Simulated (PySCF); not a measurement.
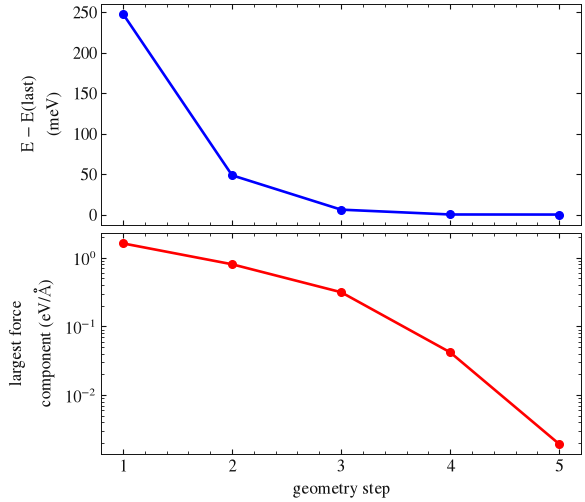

History of a geometry optimisation. The start has point group D∞h, which is kept. A held symmetry can leave a saddle point.

- system: Pt2Se molecule, multiplicity 3
- method: PySCF 2.14.0, UKS-based B3LYP, Se def2-SVP, Pt def2-SVP with ECP60; non-relativistic Hamiltonian with scalar-relativistic core potentials; density fitting

How did the optimisation end?

The optimisation met its thresholds at geometry 5, counting the start as the first. The energy fell by about 250 meV from the first step to the last. The largest force component goes from about 1.6 eV/Å at the start to 1.9 × 10⁻³ eV/Å at the end.

Cost: the PySCF run behind this (3 atoms in its input) needed 13 s of wall time on 4 threads (processor not recorded).
